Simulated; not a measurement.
## Molecular dynamics of BNH$_{2}$ClF (part 1 of 2)

- system: BNH$_{2}$ClF
- method: RKS PBE/def2-SVP

It belongs to a series of runs on one base structure; here: dynamics from the start. Figures and captions count atoms from 1; the log counts them from 0 in places.

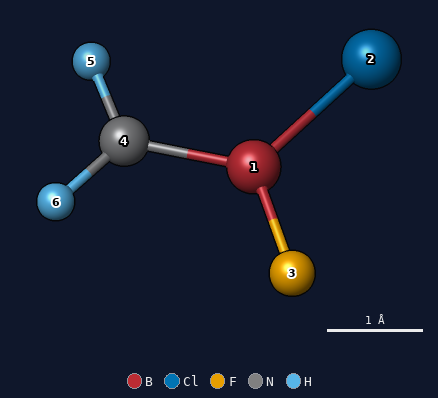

Fig. 1: The input geometry (ball-and-stick view, seen at a tilt; atoms are numbered from 1 in the order of the input). Bond lengths as drawn: B–Cl 1.78 Å, B–F 1.34 Å, B–N 1.40 Å and H–N 1.02 Å.

The input:
```yaml
crystal:
  periodic: [false, false, false]
  atoms:
    - { symbol: B, position_ang: [-0.075035, 0.037856, -0.01251] }
    - { symbol: Cl, position_ang: [-0.005668, -0.433165, 1.70419] }
    - { symbol: F, position_ang: [1.057122, 0.434543, -0.61123] }
    - { symbol: "N", position_ang: [-1.280779, -0.003623, -0.723617] }
    - { symbol: H, position_ang: [-2.160744, -0.298609, -0.305332] }
    - { symbol: H, position_ang: [-1.336696, 0.262999, -1.7065] }
basis:
  gaussian: { orbitals: def2-SVP }
hamiltonian:
  xc: pbe
md:
  timestep: 0.25
  n_steps: 166
  ensemble: nve
  temperature: 1000.0
  initial_velocities: maxwell_boltzmann
  seed: 6685
```

Hardware: 1 thread of Arm Neoverse V2, 24 GiB of memory available, shared host.

Run as:
```bash
dft run input.yaml --threads 1 --pin off --max-ram 2048MiB --backend cpu --events-out ev --progress --plain --runs-dir out
```

What the program printed:
```
Engine: dft, aarch64-unknown-linux-gnu
Functional definition: PBE
  parameter kappa = 0.804
  parameter beta = 0.06672455060314922
  exchange = pbe_x(kappa = kappa, mu = beta*pi^2/3)
  correlation = pbe_c(beta = beta)
785 factors; their error is unknown
mean field evaluation 1: about -17417.2590 eV, gradient 6.1e1 eV
mean field evaluation 2: about -17397.4516 eV, gradient 1.0e2 eV
mean field evaluation 4: about -17424.2443 eV, gradient 8.1e0 eV
mean field evaluation 8: about -17424.3448 eV, gradient 1.9e-1 eV
mean field evaluation 16: about -17424.3048 eV, gradient 4.2e-5 eV
mean field -17424.30483495 eV, -640.3313920665 hartree, gradient 4.2e-5 eV, S^2 0.000000; 0 other end points of the search recorded, 0 dependent functions left out
the calculation of the forces begins
reference -17424.30486199 eV, -640.3313930601 hartree; 20, 20 occupied and 50, 50 virtual orbitals, 785 factors
md step     0: t =     0.00 fs  T =  1000.0 K  F+E_penalty+E_count = -17424.30483495 eV  E_kin = 0.517040 eV  conserved = -17423.78779496 eV  (26 SCF iters)
these checks for a lower state are left out or cut short: starts, cluster_reference, orbital_swaps, neighbouring_geometries, increment
785 factors; their error is unknown
mean field -17424.30424423 eV, -640.3313703579 hartree, gradient 1.6e-5 eV, S^2 0.000000; 0 other end points of the search recorded, 0 dependent functions left out
the calculation of the forces begins
reference -17424.30427126 eV, -640.3313713512 hartree; 20, 20 occupied and 50, 50 virtual orbitals, 785 factors
md step     1: t =     0.25 fs  T =   998.9 K  F+E_penalty+E_count = -17424.30424423 eV  E_kin = 0.516451 eV  conserved = -17423.78779332 eV  (29 SCF iters)
[... from here on the SCF iterations and repeated set-up lines of each step are left out, up to the last step ...]
md step     2: t =     0.50 fs  T =   995.3 K  F+E_penalty+E_count = -17424.30238902 eV  E_kin = 0.514600 eV  conserved = -17423.78778877 eV  (28 SCF iters)
md step     3: t =     0.75 fs  T =   989.4 K  F+E_penalty+E_count = -17424.29934096 eV  E_kin = 0.511559 eV  conserved = -17423.78778172 eV  (28 SCF iters)
md step     4: t =     1.00 fs  T =   981.4 K  F+E_penalty+E_count = -17424.29521095 eV  E_kin = 0.507438 eV  conserved = -17423.78777299 eV  (28 SCF iters)
md step     5: t =     1.25 fs  T =   971.6 K  F+E_penalty+E_count = -17424.29013694 eV  E_kin = 0.502374 eV  conserved = -17423.78776342 eV  (28 SCF iters)
md step     6: t =     1.50 fs  T =   960.3 K  F+E_penalty+E_count = -17424.28426932 eV  E_kin = 0.496515 eV  conserved = -17423.78775427 eV  (29 SCF iters)
md step     7: t =     1.75 fs  T =   947.7 K  F+E_penalty+E_count = -17424.27775361 eV  E_kin = 0.490007 eV  conserved = -17423.78774644 eV  (29 SCF iters)
md step     8: t =     2.00 fs  T =   934.1 K  F+E_penalty+E_count = -17424.27071514 eV  E_kin = 0.482974 eV  conserved = -17423.78774074 eV  (29 SCF iters)
md step     9: t =     2.25 fs  T =   919.7 K  F+E_penalty+E_count = -17424.26324657 eV  E_kin = 0.475509 eV  conserved = -17423.78773763 eV  (29 SCF iters)
md step    10: t =     2.50 fs  T =   904.5 K  F+E_penalty+E_count = -17424.25540061 eV  E_kin = 0.467663 eV  conserved = -17423.78773714 eV  (29 SCF iters)
md step    11: t =     2.75 fs  T =   888.6 K  F+E_penalty+E_count = -17424.24718938 eV  E_kin = 0.459450 eV  conserved = -17423.78773897 eV  (28 SCF iters)
md step    12: t =     3.00 fs  T =   872.0 K  F+E_penalty+E_count = -17424.23858949 eV  E_kin = 0.450847 eV  conserved = -17423.78774218 eV  (29 SCF iters)
md step    13: t =     3.25 fs  T =   854.5 K  F+E_penalty+E_count = -17424.22955395 eV  E_kin = 0.441808 eV  conserved = -17423.78774613 eV  (29 SCF iters)
md step    14: t =     3.50 fs  T =   836.1 K  F+E_penalty+E_count = -17424.22002556 eV  E_kin = 0.432276 eV  conserved = -17423.78774969 eV  (29 SCF iters)
md step    15: t =     3.75 fs  T =   816.6 K  F+E_penalty+E_count = -17424.20995318 eV  E_kin = 0.422201 eV  conserved = -17423.78775198 eV  (29 SCF iters)
md step    16: t =     4.00 fs  T =   796.0 K  F+E_penalty+E_count = -17424.19930582 eV  E_kin = 0.411554 eV  conserved = -17423.78775218 eV  (28 SCF iters)
md step    17: t =     4.25 fs  T =   774.3 K  F+E_penalty+E_count = -17424.18808424 eV  E_kin = 0.400334 eV  conserved = -17423.78775000 eV  (29 SCF iters)
md step    18: t =     4.50 fs  T =   751.6 K  F+E_penalty+E_count = -17424.17632752 eV  E_kin = 0.388582 eV  conserved = -17423.78774539 eV  (27 SCF iters)
md step    19: t =     4.75 fs  T =   727.9 K  F+E_penalty+E_count = -17424.16411462 eV  E_kin = 0.376376 eV  conserved = -17423.78773828 eV  (29 SCF iters)
md step    20: t =     5.00 fs  T =   703.7 K  F+E_penalty+E_count = -17424.15156215 eV  E_kin = 0.363833 eV  conserved = -17423.78772926 eV  (29 SCF iters)
md step    21: t =     5.25 fs  T =   679.1 K  F+E_penalty+E_count = -17424.13881684 eV  E_kin = 0.351098 eV  conserved = -17423.78771895 eV  (28 SCF iters)
md step    22: t =     5.50 fs  T =   654.4 K  F+E_penalty+E_count = -17424.12604577 eV  E_kin = 0.338338 eV  conserved = -17423.78770807 eV  (29 SCF iters)
md step    23: t =     5.75 fs  T =   630.0 K  F+E_penalty+E_count = -17424.11342476 eV  E_kin = 0.325727 eV  conserved = -17423.78769740 eV  (29 SCF iters)
md step    24: t =     6.00 fs  T =   606.2 K  F+E_penalty+E_count = -17424.10112616 eV  E_kin = 0.313439 eV  conserved = -17423.78768757 eV  (29 SCF iters)
md step    25: t =     6.25 fs  T =   583.4 K  F+E_penalty+E_count = -17424.08930772 eV  E_kin = 0.301628 eV  conserved = -17423.78767934 eV  (29 SCF iters)
md step    26: t =     6.50 fs  T =   561.7 K  F+E_penalty+E_count = -17424.07810216 eV  E_kin = 0.290429 eV  conserved = -17423.78767313 eV  (29 SCF iters)
md step    27: t =     6.75 fs  T =   541.4 K  F+E_penalty+E_count = -17424.06760954 eV  E_kin = 0.279940 eV  conserved = -17423.78766927 eV  (29 SCF iters)
md step    28: t =     7.00 fs  T =   522.6 K  F+E_penalty+E_count = -17424.05789203 eV  E_kin = 0.270224 eV  conserved = -17423.78766791 eV  (29 SCF iters)
md step    29: t =     7.25 fs  T =   505.4 K  F+E_penalty+E_count = -17424.04897145 eV  E_kin = 0.261302 eV  conserved = -17423.78766901 eV  (29 SCF iters)
md step    30: t =     7.50 fs  T =   489.6 K  F+E_penalty+E_count = -17424.04083017 eV  E_kin = 0.253158 eV  conserved = -17423.78767262 eV  (29 SCF iters)
md step    31: t =     7.75 fs  T =   475.3 K  F+E_penalty+E_count = -17424.03341359 eV  E_kin = 0.245736 eV  conserved = -17423.78767784 eV  (28 SCF iters)
md step    32: t =     8.00 fs  T =   462.2 K  F+E_penalty+E_count = -17424.02663795 eV  E_kin = 0.238954 eV  conserved = -17423.78768440 eV  (29 SCF iters)
md step    33: t =     8.25 fs  T =   450.1 K  F+E_penalty+E_count = -17424.02039799 eV  E_kin = 0.232706 eV  conserved = -17423.78769164 eV  (29 SCF iters)
md step    34: t =     8.50 fs  T =   438.8 K  F+E_penalty+E_count = -17424.01457782 eV  E_kin = 0.226879 eV  conserved = -17423.78769883 eV  (29 SCF iters)
md step    35: t =     8.75 fs  T =   428.1 K  F+E_penalty+E_count = -17424.00906252 eV  E_kin = 0.221357 eV  conserved = -17423.78770524 eV  (29 SCF iters)
md step    36: t =     9.00 fs  T =   417.8 K  F+E_penalty+E_count = -17424.00375005 eV  E_kin = 0.216040 eV  conserved = -17423.78771018 eV  (29 SCF iters)
md step    37: t =     9.25 fs  T =   407.8 K  F+E_penalty+E_count = -17423.99856210 eV  E_kin = 0.210849 eV  conserved = -17423.78771310 eV  (26 SCF iters)
md step    38: t =     9.50 fs  T =   397.9 K  F+E_penalty+E_count = -17423.99345275 eV  E_kin = 0.205739 eV  conserved = -17423.78771366 eV  (28 SCF iters)
md step    39: t =     9.75 fs  T =   388.2 K  F+E_penalty+E_count = -17423.98841363 eV  E_kin = 0.200702 eV  conserved = -17423.78771173 eV  (29 SCF iters)
md step    40: t =    10.00 fs  T =   378.6 K  F+E_penalty+E_count = -17423.98347499 eV  E_kin = 0.195767 eV  conserved = -17423.78770775 eV  (29 SCF iters)
md step    41: t =    10.25 fs  T =   369.4 K  F+E_penalty+E_count = -17423.97870067 eV  E_kin = 0.190999 eV  conserved = -17423.78770188 eV  (28 SCF iters)
md step    42: t =    10.50 fs  T =   360.7 K  F+E_penalty+E_count = -17423.97418040 eV  E_kin = 0.186485 eV  conserved = -17423.78769551 eV  (28 SCF iters)
md step    43: t =    10.75 fs  T =   352.6 K  F+E_penalty+E_count = -17423.97001476 eV  E_kin = 0.182325 eV  conserved = -17423.78768941 eV  (29 SCF iters)
md step    44: t =    11.00 fs  T =   345.5 K  F+E_penalty+E_count = -17423.96630039 eV  E_kin = 0.178616 eV  conserved = -17423.78768456 eV  (30 SCF iters)
md step    45: t =    11.25 fs  T =   339.3 K  F+E_penalty+E_count = -17423.96311359 eV  E_kin = 0.175432 eV  conserved = -17423.78768186 eV  (29 SCF iters)
md step    46: t =    11.50 fs  T =   334.2 K  F+E_penalty+E_count = -17423.96049644 eV  E_kin = 0.172814 eV  conserved = -17423.78768195 eV  (29 SCF iters)
md step    47: t =    11.75 fs  T =   330.3 K  F+E_penalty+E_count = -17423.95844714 eV  E_kin = 0.170762 eV  conserved = -17423.78768502 eV  (30 SCF iters)
md step    48: t =    12.00 fs  T =   327.3 K  F+E_penalty+E_count = -17423.95691667 eV  E_kin = 0.169226 eV  conserved = -17423.78769086 eV  (29 SCF iters)
md step    49: t =    12.25 fs  T =   325.1 K  F+E_penalty+E_count = -17423.95581219 eV  E_kin = 0.168113 eV  conserved = -17423.78769884 eV  (30 SCF iters)
md step    50: t =    12.50 fs  T =   323.6 K  F+E_penalty+E_count = -17423.95500675 eV  E_kin = 0.167299 eV  conserved = -17423.78770804 eV  (29 SCF iters)
md step    51: t =    12.75 fs  T =   322.3 K  F+E_penalty+E_count = -17423.95435374 eV  E_kin = 0.166636 eV  conserved = -17423.78771737 eV  (29 SCF iters)
md step    52: t =    13.00 fs  T =   321.0 K  F+E_penalty+E_count = -17423.95370406 eV  E_kin = 0.165978 eV  conserved = -17423.78772574 eV  (29 SCF iters)
md step    53: t =    13.25 fs  T =   319.5 K  F+E_penalty+E_count = -17423.95292310 eV  E_kin = 0.165191 eV  conserved = -17423.78773215 eV  (29 SCF iters)
md step    54: t =    13.50 fs  T =   317.5 K  F+E_penalty+E_count = -17423.95190585 eV  E_kin = 0.164170 eV  conserved = -17423.78773601 eV  (29 SCF iters)
md step    55: t =    13.75 fs  T =   315.0 K  F+E_penalty+E_count = -17423.95058749 eV  E_kin = 0.162850 eV  conserved = -17423.78773709 eV  (26 SCF iters)
md step    56: t =    14.00 fs  T =   311.8 K  F+E_penalty+E_count = -17423.94894872 eV  E_kin = 0.161214 eV  conserved = -17423.78773521 eV  (29 SCF iters)
md step    57: t =    14.25 fs  T =   308.1 K  F+E_penalty+E_count = -17423.94701657 eV  E_kin = 0.159286 eV  conserved = -17423.78773071 eV  (29 SCF iters)
md step    58: t =    14.50 fs  T =   303.9 K  F+E_penalty+E_count = -17423.94485957 eV  E_kin = 0.157135 eV  conserved = -17423.78772416 eV  (29 SCF iters)
md step    59: t =    14.75 fs  T =   299.5 K  F+E_penalty+E_count = -17423.94257930 eV  E_kin = 0.154863 eV  conserved = -17423.78771628 eV  (29 SCF iters)
md step    60: t =    15.00 fs  T =   295.1 K  F+E_penalty+E_count = -17423.94029925 eV  E_kin = 0.152591 eV  conserved = -17423.78770780 eV  (30 SCF iters)
md step    61: t =    15.25 fs  T =   291.0 K  F+E_penalty+E_count = -17423.93815262 eV  E_kin = 0.150453 eV  conserved = -17423.78769971 eV  (30 SCF iters)
md step    62: t =    15.50 fs  T =   287.4 K  F+E_penalty+E_count = -17423.93626910 eV  E_kin = 0.148577 eV  conserved = -17423.78769237 eV  (30 SCF iters)
md step    63: t =    15.75 fs  T =   284.5 K  F+E_penalty+E_count = -17423.93476443 eV  E_kin = 0.147078 eV  conserved = -17423.78768655 eV  (29 SCF iters)
md step    64: t =    16.00 fs  T =   282.5 K  F+E_penalty+E_count = -17423.93373011 eV  E_kin = 0.146047 eV  conserved = -17423.78768269 eV  (30 SCF iters)
md step    65: t =    16.25 fs  T =   281.5 K  F+E_penalty+E_count = -17423.93322654 eV  E_kin = 0.145545 eV  conserved = -17423.78768110 eV  (29 SCF iters)
md step    66: t =    16.50 fs  T =   281.6 K  F+E_penalty+E_count = -17423.93327872 eV  E_kin = 0.145597 eV  conserved = -17423.78768173 eV  (30 SCF iters)
md step    67: t =    16.75 fs  T =   282.7 K  F+E_penalty+E_count = -17423.93387563 eV  E_kin = 0.146191 eV  conserved = -17423.78768449 eV  (28 SCF iters)
md step    68: t =    17.00 fs  T =   284.9 K  F+E_penalty+E_count = -17423.93497231 eV  E_kin = 0.147283 eV  conserved = -17423.78768905 eV  (30 SCF iters)
md step    69: t =    17.25 fs  T =   287.8 K  F+E_penalty+E_count = -17423.93649533 eV  E_kin = 0.148800 eV  conserved = -17423.78769491 eV  (29 SCF iters)
md step    70: t =    17.50 fs  T =   291.4 K  F+E_penalty+E_count = -17423.93835093 eV  E_kin = 0.150650 eV  conserved = -17423.78770141 eV  (30 SCF iters)
md step    71: t =    17.75 fs  T =   295.4 K  F+E_penalty+E_count = -17423.94043536 eV  E_kin = 0.152728 eV  conserved = -17423.78770785 eV  (30 SCF iters)
md step    72: t =    18.00 fs  T =   299.7 K  F+E_penalty+E_count = -17423.94264651 eV  E_kin = 0.154933 eV  conserved = -17423.78771344 eV  (30 SCF iters)
md step    73: t =    18.25 fs  T =   304.0 K  F+E_penalty+E_count = -17423.94489597 eV  E_kin = 0.157178 eV  conserved = -17423.78771748 eV  (26 SCF iters)
md step    74: t =    18.50 fs  T =   308.3 K  F+E_penalty+E_count = -17423.94711999 eV  E_kin = 0.159401 eV  conserved = -17423.78771943 eV  (30 SCF iters)
md step    75: t =    18.75 fs  T =   312.5 K  F+E_penalty+E_count = -17423.94928817 eV  E_kin = 0.161569 eV  conserved = -17423.78771896 eV  (30 SCF iters)
md step    76: t =    19.00 fs  T =   316.6 K  F+E_penalty+E_count = -17423.95140844 eV  E_kin = 0.163692 eV  conserved = -17423.78771603 eV  (29 SCF iters)
md step    77: t =    19.25 fs  T =   320.7 K  F+E_penalty+E_count = -17423.95352737 eV  E_kin = 0.165816 eV  conserved = -17423.78771097 eV  (29 SCF iters)
md step    78: t =    19.50 fs  T =   325.0 K  F+E_penalty+E_count = -17423.95572501 eV  E_kin = 0.168021 eV  conserved = -17423.78770441 eV  (30 SCF iters)
md step    79: t =    19.75 fs  T =   329.6 K  F+E_penalty+E_count = -17423.95810473 eV  E_kin = 0.170407 eV  conserved = -17423.78769725 eV  (30 SCF iters)
md step    80: t =    20.00 fs  T =   334.8 K  F+E_penalty+E_count = -17423.96077870 eV  E_kin = 0.173088 eV  conserved = -17423.78769059 eV  (29 SCF iters)
md step    81: t =    20.25 fs  T =   340.7 K  F+E_penalty+E_count = -17423.96385107 eV  E_kin = 0.176166 eV  conserved = -17423.78768548 eV  (29 SCF iters)
md step    82: t =    20.50 fs  T =   347.6 K  F+E_penalty+E_count = -17423.96740110 eV  E_kin = 0.179718 eV  conserved = -17423.78768285 eV  (29 SCF iters)
md step    83: t =    20.75 fs  T =   355.5 K  F+E_penalty+E_count = -17423.97146888 eV  E_kin = 0.183786 eV  conserved = -17423.78768329 eV  (28 SCF iters)
md step    84: t =    21.00 fs  T =   364.3 K  F+E_penalty+E_count = -17423.97604606 eV  E_kin = 0.188359 eV  conserved = -17423.78768698 eV  (28 SCF iters)
md step    85: t =    21.25 fs  T =   374.0 K  F+E_penalty+E_count = -17423.98107315 eV  E_kin = 0.193380 eV  conserved = -17423.78769363 eV  (28 SCF iters)
md step    86: t =    21.50 fs  T =   384.4 K  F+E_penalty+E_count = -17423.98644399 eV  E_kin = 0.198741 eV  conserved = -17423.78770255 eV  (29 SCF iters)
md step    87: t =    21.75 fs  T =   395.1 K  F+E_penalty+E_count = -17423.99201656 eV  E_kin = 0.204304 eV  conserved = -17423.78771285 eV  (29 SCF iters)
md step    88: t =    22.00 fs  T =   406.0 K  F+E_penalty+E_count = -17423.99762825 eV  E_kin = 0.209905 eV  conserved = -17423.78772322 eV  (30 SCF iters)
md step    89: t =    22.25 fs  T =   416.6 K  F+E_penalty+E_count = -17424.00311401 eV  E_kin = 0.215381 eV  conserved = -17423.78773264 eV  (30 SCF iters)
md step    90: t =    22.50 fs  T =   426.6 K  F+E_penalty+E_count = -17424.00832335 eV  E_kin = 0.220583 eV  conserved = -17423.78774015 eV  (29 SCF iters)
md step    91: t =    22.75 fs  T =   435.9 K  F+E_penalty+E_count = -17424.01313516 eV  E_kin = 0.225390 eV  conserved = -17423.78774514 eV  (27 SCF iters)
md step    92: t =    23.00 fs  T =   444.3 K  F+E_penalty+E_count = -17424.01746786 eV  E_kin = 0.229720 eV  conserved = -17423.78774740 eV  (30 SCF iters)
md step    93: t =    23.25 fs  T =   451.7 K  F+E_penalty+E_count = -17424.02128413 eV  E_kin = 0.233537 eV  conserved = -17423.78774688 eV  (29 SCF iters)
md step    94: t =    23.50 fs  T =   458.1 K  F+E_penalty+E_count = -17424.02459073 eV  E_kin = 0.236847 eV  conserved = -17423.78774393 eV  (30 SCF iters)
md step    95: t =    23.75 fs  T =   463.6 K  F+E_penalty+E_count = -17424.02743330 eV  E_kin = 0.239694 eV  conserved = -17423.78773910 eV  (30 SCF iters)
md step    96: t =    24.00 fs  T =   468.3 K  F+E_penalty+E_count = -17424.02988768 eV  E_kin = 0.242155 eV  conserved = -17423.78773310 eV  (29 SCF iters)
md step    97: t =    24.25 fs  T =   472.5 K  F+E_penalty+E_count = -17424.03204891 eV  E_kin = 0.244322 eV  conserved = -17423.78772665 eV  (29 SCF iters)
md step    98: t =    24.50 fs  T =   476.4 K  F+E_penalty+E_count = -17424.03401934 eV  E_kin = 0.246299 eV  conserved = -17423.78772050 eV  (29 SCF iters)
md step    99: t =    24.75 fs  T =   480.0 K  F+E_penalty+E_count = -17424.03589667 eV  E_kin = 0.248182 eV  conserved = -17423.78771500 eV  (30 SCF iters)
md step   100: t =    25.00 fs  T =   483.6 K  F+E_penalty+E_count = -17424.03776466 eV  E_kin = 0.250053 eV  conserved = -17423.78771121 eV  (29 SCF iters)
md step   101: t =    25.25 fs  T =   487.3 K  F+E_penalty+E_count = -17424.03968315 eV  E_kin = 0.251974 eV  conserved = -17423.78770922 eV  (29 SCF iters)
md step   102: t =    25.50 fs  T =   491.2 K  F+E_penalty+E_count = -17424.04168337 eV  E_kin = 0.253974 eV  conserved = -17423.78770919 eV  (30 SCF iters)
md step   103: t =    25.75 fs  T =   495.2 K  F+E_penalty+E_count = -17424.04376489 eV  E_kin = 0.256054 eV  conserved = -17423.78771124 eV  (30 SCF iters)
md step   104: t =    26.00 fs  T =   499.3 K  F+E_penalty+E_count = -17424.04589524 eV  E_kin = 0.258180 eV  conserved = -17423.78771486 eV  (30 SCF iters)
md step   105: t =    26.25 fs  T =   503.4 K  F+E_penalty+E_count = -17424.04801404 eV  E_kin = 0.260294 eV  conserved = -17423.78771996 eV  (29 SCF iters)
md step   106: t =    26.50 fs  T =   507.3 K  F+E_penalty+E_count = -17424.05003770 eV  E_kin = 0.262312 eV  conserved = -17423.78772576 eV  (28 SCF iters)
md step   107: t =    26.75 fs  T =   510.9 K  F+E_penalty+E_count = -17424.05186889 eV  E_kin = 0.264137 eV  conserved = -17423.78773201 eV  (29 SCF iters)
md step   108: t =    27.00 fs  T =   513.8 K  F+E_penalty+E_count = -17424.05340530 eV  E_kin = 0.265667 eV  conserved = -17423.78773785 eV  (29 SCF iters)
md step   109: t =    27.25 fs  T =   516.0 K  F+E_penalty+E_count = -17424.05455132 eV  E_kin = 0.266809 eV  conserved = -17423.78774258 eV  (28 SCF iters)
md step   110: t =    27.50 fs  T =   517.3 K  F+E_penalty+E_count = -17424.05522876 eV  E_kin = 0.267483 eV  conserved = -17423.78774560 eV  (27 SCF iters)
md step   111: t =    27.75 fs  T =   517.6 K  F+E_penalty+E_count = -17424.05538661 eV  E_kin = 0.267640 eV  conserved = -17423.78774650 eV  (29 SCF iters)
md step   112: t =    28.00 fs  T =   516.9 K  F+E_penalty+E_count = -17424.05500808 eV  E_kin = 0.267263 eV  conserved = -17423.78774496 eV  (29 SCF iters)
md step   113: t =    28.25 fs  T =   515.2 K  F+E_penalty+E_count = -17424.05411466 eV  E_kin = 0.266374 eV  conserved = -17423.78774101 eV  (29 SCF iters)
md step   114: t =    28.50 fs  T =   512.6 K  F+E_penalty+E_count = -17424.05276538 eV  E_kin = 0.265030 eV  conserved = -17423.78773502 eV  (29 SCF iters)
md step   115: t =    28.75 fs  T =   509.3 K  F+E_penalty+E_count = -17424.05105150 eV  E_kin = 0.263324 eV  conserved = -17423.78772761 eV  (29 SCF iters)
md step   116: t =    29.00 fs  T =   505.5 K  F+E_penalty+E_count = -17424.04908673 eV  E_kin = 0.261367 eV  conserved = -17423.78771964 eV  (29 SCF iters)
md step   117: t =    29.25 fs  T =   501.5 K  F+E_penalty+E_count = -17424.04699397 eV  E_kin = 0.259282 eV  conserved = -17423.78771206 eV  (29 SCF iters)
md step   118: t =    29.50 fs  T =   497.4 K  F+E_penalty+E_count = -17424.04489033 eV  E_kin = 0.257185 eV  conserved = -17423.78770583 eV  (29 SCF iters)
md step   119: t =    29.75 fs  T =   493.5 K  F+E_penalty+E_count = -17424.04287232 eV  E_kin = 0.255171 eV  conserved = -17423.78770174 eV  (28 SCF iters)
md step   120: t =    30.00 fs  T =   489.9 K  F+E_penalty+E_count = -17424.04100370 eV  E_kin = 0.253303 eV  conserved = -17423.78770029 eV  (29 SCF iters)
md step   121: t =    30.25 fs  T =   486.6 K  F+E_penalty+E_count = -17424.03930768 eV  E_kin = 0.251606 eV  conserved = -17423.78770160 eV  (29 SCF iters)
```

The PBE/def2-SVP dynamics run behind this (6 atoms in its input) took 3.4 min on one thread of Arm Neoverse V2. The machine was shared, and the program was a development build.
